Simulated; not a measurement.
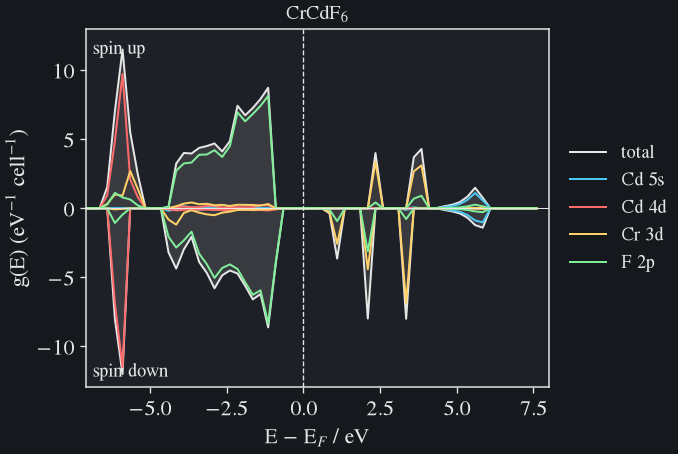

Density of states. Energies are counted from the Fermi level. The partial curves are projected on Löwdin-orthogonalised atomic shells. Spin-down states are drawn negative.

The input:

```
crystal:
  lattice:
    - [5.210628, 0.0, 0.0]
    - [-2.605314, 4.512539, 0.0]
    - [0.0, -3.008356, 4.680182]
  atoms:
    - { symbol: F, position: [0.421, 0.23, 0.249] }
    - { symbol: F, position: [0.019, 0.44, 0.249] }
    - { symbol: F, position: [0.809, 0.828, 0.249] }
    - { symbol: F, position: [0.579, 0.77, 0.751] }
    - { symbol: F, position: [0.981, 0.56, 0.751] }
    - { symbol: F, position: [0.191, 0.172, 0.751] }
    - { symbol: Cd, position: [0.5, 0.0, 0.5] }
    - { symbol: Cr, position: [0.0, 0.0, 0.0], spin: 3.0 }
kpoints:
  mp_grid: { grid: [4, 5, 4], shift: [0.5, 0.0, 0.5] }
magnetization:
  spin_polarized: true
scf:
  occupations: { method: methfessel_paxton, width: 0.0117 }
  lower_state_search: "off"
  max_iter: 200
hamiltonian:
  pseudopotentials: { kind: paw }
  xc: r2scan
  hubbard:
    projectors: all-electron-ortho-atomic
    sites: [{ species: Cr, l: d, u_eff: 6.23 }]
    double_counting: amf
basis:
  ecutwfc: 500
  fft_grid_basis: typed
output:
  forces: true
  stress: true
  eigenvalues: true
  bader: true
  populations: true
  elf: true
  write_potential: true
  volumetric_format: npy
  dos:
    e_range: [-12, 8]
    de: 0.05
    projected: { site_lists: { Cd: [Cd], Cr: [Cr], F: [F] } }
checkpoint:
  read: saved_state
```

> Metal or insulator, going by the density of states?

There is a gap; over the k points computed it is 1.86 eV.

> Is the cell magnetic? Give the net moment.

The two spin channels differ: the cell has a net moment of 2.0 μB, with spin up in the majority.

> How wide is the upper valence band?

The upper group of valence states starts about 3.5 eV under the valence-band top (which lies at −0.9 eV on this axis), with a gap beneath it; it holds about 36 electrons a cell.

> What is the character of the states on either side of the gap?

By projected weight, the top eV of the valence band is F 2p almost alone; the bottom eV of the conduction band is Cr 3d (75 %) and F 2p (25 %). The gap is of charge-transfer type, from anion p to metal d states.

This magnetic state lies 17 meV an atom above the lowest one found. The structure was built from a prototype or by substitution, so it need not be a known phase. The atoms aren't at rest in this cell (largest force 2.4 eV/Å), so the relaxed material can differ. The cell is at −17 GPa in this functional.

Cost: the run behind this (8 atoms in its input) took 3.4 min of wall time on one thread (processor not recorded). The program was a development build.
